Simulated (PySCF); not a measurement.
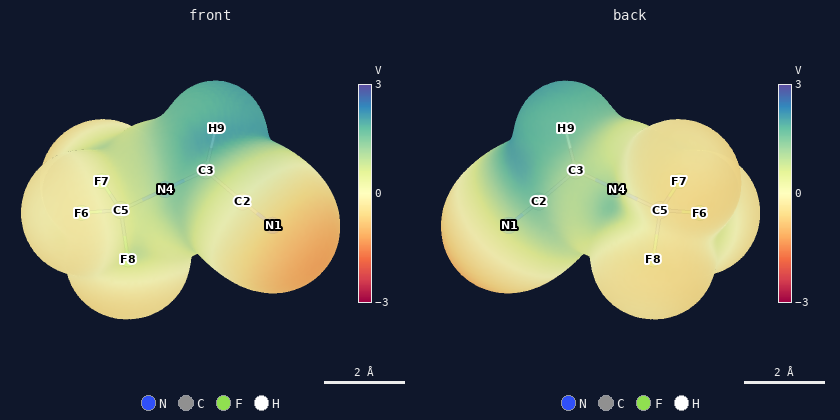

The picture shows: C3HF3N2. The electrostatic potential painted on the density surface at 0.002 e/bohr³, seen from the front and from behind; red is negative and blue positive.

Geometry: GFN2-xTB; a saddle point, not a minimum.

Computed with PySCF, PBE0/pcSseg-1, SCF density, gas phase, non-relativistic.

Input file:

```
{"job": {"kind": "nmr", "xc": "PBE0", "basis": "pcSseg-1", "pop": false}, "charge": 0, "multiplicity": 1}
N      2.829534    -1.438998    -0.271684
C      2.046115    -0.612498    -0.157429
C      1.093608     0.445719    -0.012784
N     -0.133580     0.249721     0.024858
C     -1.456258     0.034205     0.073026
F     -1.834332    -0.311848     1.307632
F     -2.197434     1.119289    -0.265874
F     -1.872979    -0.937251    -0.764838
H      1.525327     1.451660     0.067094
```

Command:

```sh
OMP_NUM_THREADS=1 python ens_run.py task.json out
```

**Where is the surface potential most negative and most positive?**

The most negative region (about −1.2 V) lies over N1, the most positive (about +2.0 V) over C2, C3 and H9. N1 is a likely acceptor of a hydrogen bond.

**How polar is the molecule by this calculation?**

Its dipole moment is 2.68 D.

The PBE0/pcSseg-1 NMR shielding run behind this (9 atoms in its input) took 28 s (wall time) on one thread of Arm Neoverse N1, with a peak memory of 0.69 GiB. The host was shared with other jobs, which can slow a run.
